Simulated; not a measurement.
```sh
dft run in.yaml --threads 2 --pin off --events-out ev --progress --plain --max-ram 4352MiB
```

```yaml
crystal:
  periodic: [false, false, false]
  atoms:
    - {symbol: B, position_ang: [-0.531282, -2.216293, 0.947298]}
    - {symbol: C, position_ang: [-0.003709, -1.518690, -0.144419]}
    - {symbol: C, position_ang: [0.115646, -0.121701, -0.251778]}
    - {symbol: C, position_ang: [0.219035, 1.074996, -0.346297]}
    - {symbol: H, position_ang: [0.312461, 2.130915, -0.434580]}
    - {symbol: H, position_ang: [0.337773, -2.143675, -0.972349]}
basis:
  gaussian: {orbitals: def2-TZVPP}
magnetization: {spin_polarized: true, initial_magnetization: 1}
hamiltonian: {xc: pbe0, dispersion: d4}
output: {orbitals: {seedname: orbitals}}
```

Work out the structure from the coordinates.

Formula C3H2B. The point group is Cs. It is an open-shell species. All atoms lie on one plane. Coordination: 1 C trigonal planar; 2 C linear.

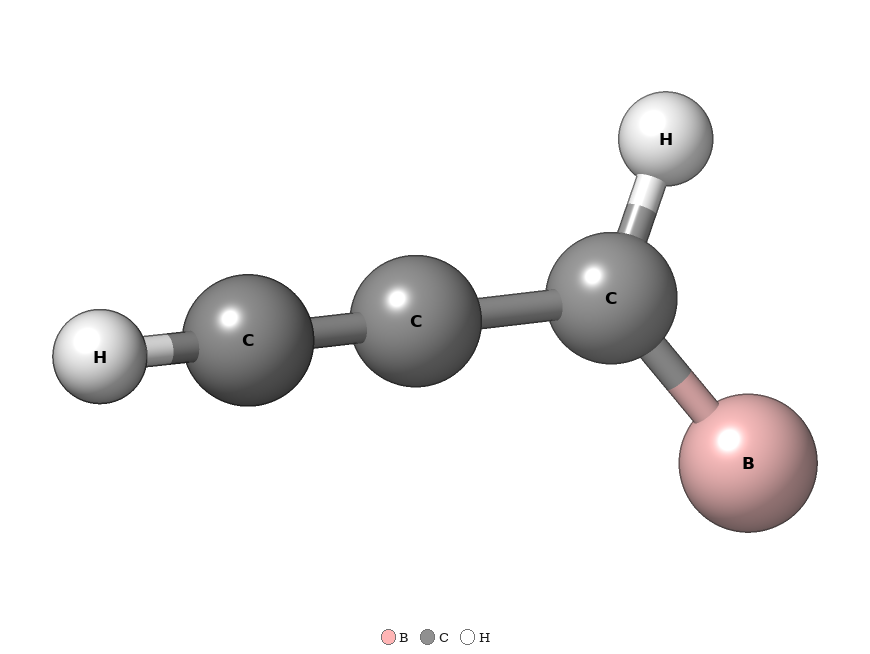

Timing: the PBE0-D4/def2-TZVPP run behind this (6 atoms in its input) needed 3.8 s (wall time) on 2 threads of Arm Neoverse V2. The host was shared with other jobs. The program was a development build.
